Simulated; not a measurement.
# Which axis? Three views of In₂O

In₂O in the orthorhombic space group Pmmn; a = 3.180 Å, b = 5.916 Å and c = 6.501 Å. This is the relaxed structure, by PBE with D4 dispersion.

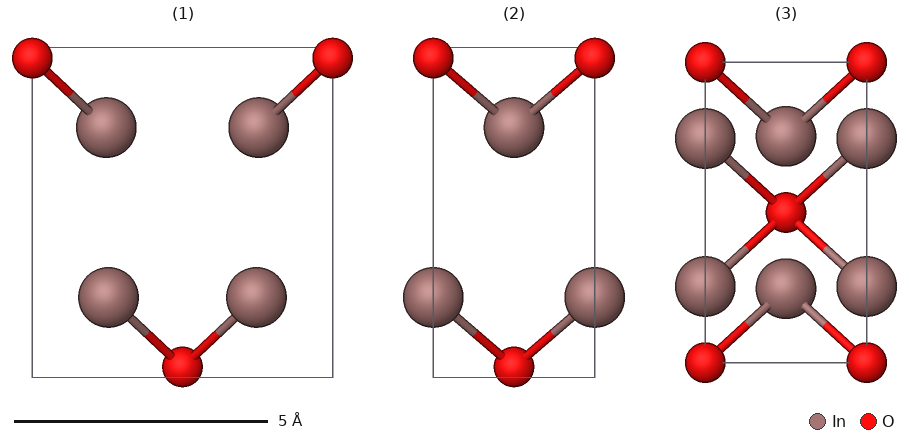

## Exercises

1. Panel (1) looks down which axis?
2. Panel (2) looks down which axis?
3. Panel (3) looks down which axis?

## Answers

1. Down a: its outline is spanned by b and c (5.92 by 6.50 Å), which the scale bar confirms.
2. Down b: its outline is spanned by a and c (3.18 by 6.50 Å), which the scale bar confirms.
3. Down c: its outline is spanned by a and b (3.18 by 5.92 Å), which the scale bar confirms.

Atoms that lie behind one another merge in such a view: the 11 balls drawn show at 7 places down a, 6 places down b and 11 places down c.

This arrangement was built for the calculation; it isn't taken from a measured crystal.

Run time: 27 s on 8 threads of Intel Xeon Platinum 8488C (Sapphire Rapids), shared host (cell relaxation, PBE+D4, In2O, 6 atoms, k-mesh 12×6×6, cutoff 420 eV).
